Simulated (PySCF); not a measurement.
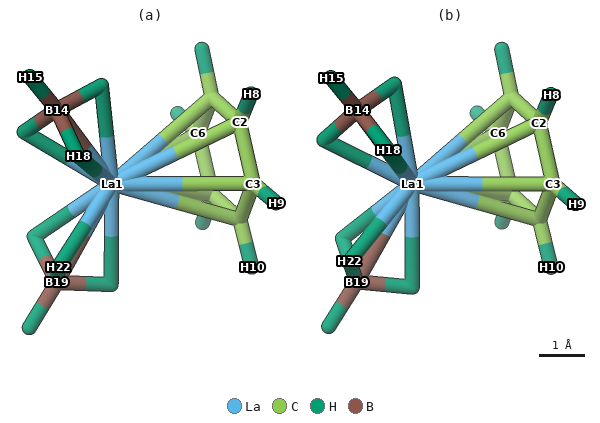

The structure of C6H14B2La (charge +1) before (left) and after (right) a relaxation, at one scale.

A stick model, seen at a tilt.

The start is a saddle point found before, displaced along its imaginary mode.

Computed with PySCF, RKS B3LYP, La lcecp-1-SVP with ECP46, C def2-SVP, H def2-SVP, B def2-SVP; non-relativistic Hamiltonian with scalar-relativistic core potentials; density fitting.

Input
```
mol = gto.M(atom='''
La    -0.00000     0.00000    -0.73377
C      1.21979     0.70235     2.11251
C      0.00045     1.40515     2.10840
C     -1.21938     0.70323     2.11244
C     -1.21979    -0.70235     2.11251
C     -0.00045    -1.40515     2.10840
C      1.21938    -0.70323     2.11244
H      2.16684     1.24776     2.13612
H      0.00092     2.49857     2.13758
H     -2.16600     1.24920     2.13630
H     -2.16684    -1.24776     2.13612
H     -0.00092    -2.49857     2.13758
H      2.16600    -1.24920     2.13630
B      2.16850     0.01229    -2.10434
H      3.15634     0.03631    -2.78393
H      2.38775    -0.22814    -0.86970
H      1.30668    -0.85859    -2.49072
H      1.51408     1.12428    -2.12140
B     -2.16850    -0.01229    -2.10434
H     -3.15634    -0.03631    -2.78393
H     -2.38775     0.22814    -0.86970
H     -1.30668     0.85859    -2.49072
H     -1.51408    -1.12428    -2.12140''',
    basis={'La': 'lcecp-1-SVP', 'C': 'def2-SVP', 'H': 'def2-SVP', 'B': 'def2-SVP'},
    ecp={'La': 'lcecp-1-SVP'},
    charge=1, spin=0)
mf = dft.RKS(mol, xc='B3LYP')
mf.grids.atom_grid = (50, 194)  # f atoms: at least (60, 302), unpruned
mf = mf.density_fit()  # La AutoAux, C def2-universal-JKFIT, H def2-universal-JKFIT, B def2-universal-JKFIT
mf.conv_tol = 1e-08; mf.max_cycle = 55
mf.kernel(dm0)
# quasi-Newton relaxation in Cartesian coordinates to a largest gradient under 0.00045 Eh/bohr, steps kept in the point group
```

Command:
```bash
OMP_NUM_THREADS=4 python run.py
```

### What changed between the two?

The run was cut off at its time limit before the relaxation converged, so the last structure is only a point on the way. The largest moves after the best rigid fit, 0.26 Å, are those of H17, H18, H22 and H23. Largest moves by element: H 0.26 Å, B 0.02 Å, C 0.01 Å, La 0.01 Å. Near-neighbour distances that change, for instance: B14–H18 1.290 → 1.269 Å, B14–H16 1.277 → 1.257 Å, La1–C2 3.175 → 3.159 Å, La1–C3 3.171 → 3.154 Å. After 9 geometry steps the energy has fallen by 0.043 eV. The largest force component goes from 0.38 to 0.036 eV/Å.

Timing: the PySCF run behind this (23 atoms in its input) was stopped at its time limit after 9.1 min of wall time on 4 threads of Arm Neoverse V2. The host was shared with other jobs, which can slow a run.
